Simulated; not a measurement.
# C2H10NPSi (SMILES C[Si](C)(N)P): what the fields show

```xyz
15

C    -2.4603    0.8962    0.1043
C    -0.5228    0.8684   -2.3018
N    -0.4501   -1.2268   -0.0413
P     0.7948    1.6205    0.8109
Si   -0.7151    0.4557   -0.4597
H    -3.2183    0.3208   -0.4682
H    -2.6693    1.9733   -0.0567
H    -2.5937    0.6732    1.1815
H     0.4968    0.6248   -2.6647
H    -1.2495    0.2884   -2.9098
H    -0.7005    1.9472   -2.4924
H     0.4474   -1.6560   -0.2823
H    -1.2088   -1.8866   -0.2367
H     1.9175    1.0141    0.1339
H     0.8066    2.7552   -0.0820
```

Geometry: PBE-D3(BJ)/def2-SVP.

Method: isolated molecule in a Gaussian basis; Kohn-Sham density functional theory, functional PBE0.

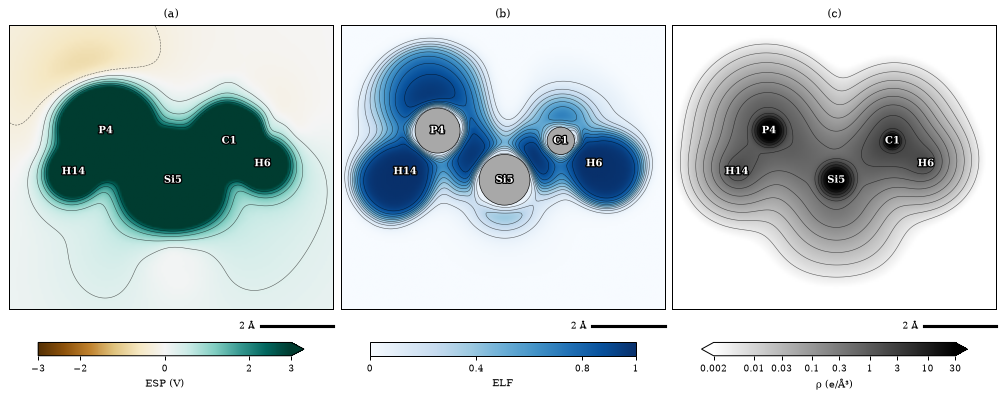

Figure 1. (a) electrostatic potential; (b) ELF; (c) total electron density on the plane of atoms C1, Si5 and P4. Grey discs cover the atomic cores in the ELF map.

**What do the fields say about this system?**

Atoms in the plane: C, P, Si and H.
C–Si (1.89 Å): ρ is about 0.95 e/Å³ halfway; the ELF peaks at about 1 between the atoms (a shared electron pair).
Si–P (2.29 Å): ρ is about 0.7 e/Å³ halfway, with its minimum of 0.6 e/Å³ about 0.8 Å from Si; the ELF peaks at about 0.95 between the atoms: localised, covalent bonding.
C–H (1.11 Å): the density is about 1.8 e/Å³ at the midpoint; the ELF climbs to about 1 towards the hydrogen, as it does in any bond to H: an ordinary covalent bond to hydrogen.
P–H (1.44 Å): ρ at the midpoint is about 1 e/Å³; the ELF climbs to about 1 towards the hydrogen.
The ELF also peaks beside P4, away from the bonds: lone-pair regions.
In this plane, outside the dense part of the molecule, the potential is most negative (−0.8 V) near P4.

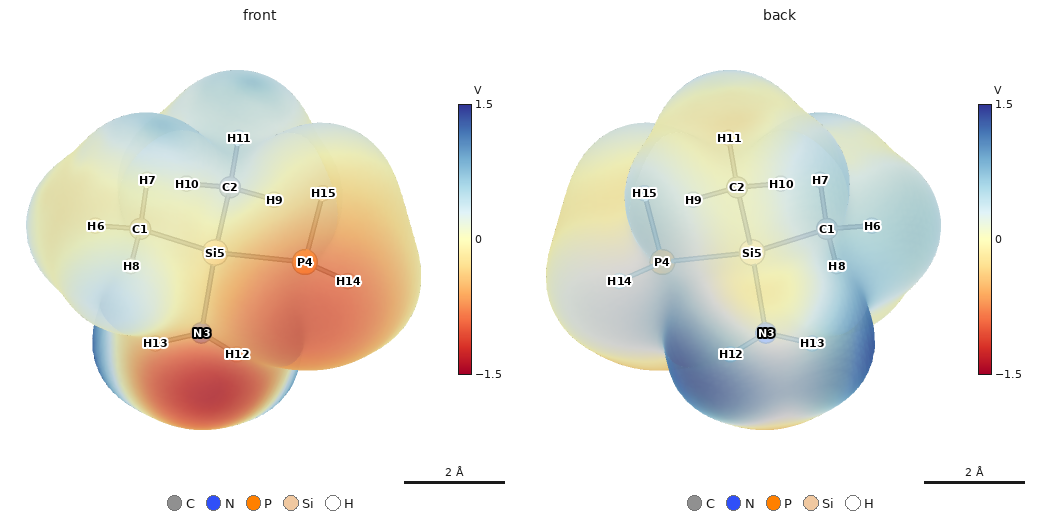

Figure 2. The electrostatic potential painted on the density surface at 0.001 e/bohr³, seen from the front and from behind; red is negative and blue positive.

**Where is the surface potential most negative and most positive?**

The most negative region (about −1.2 V) lies over N3, the most positive (about +1.3 V) over H12 and H13. N3 is a likely acceptor of a hydrogen bond.

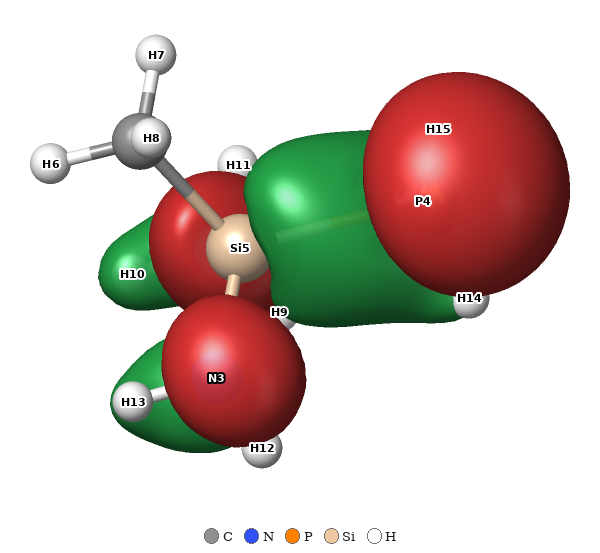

Figure 3. The HOMO at ±0.1 Å⁻³ᐟ² (green and red are the two phases), seen at a tilt.

**Where does this orbital lie, and at what energy?**

By Hirshfeld shares it lies mainly on P4 (about 45 %), N3 (about 15 %), Si5 (about 15 %) and C2 (about 10 %). Its energy is −6.93 eV.

Cost: the run behind this (15 atoms in its input) took 7.8 s of wall time on 2 threads of Intel Xeon at 2.7 GHz. The command was `dft run input.yaml --threads 2 --pin off --max-ram 4350MiB --events-out events.jsonl --progress --plain --runs-dir runs`. The host was shared with other jobs. The program was a development build.
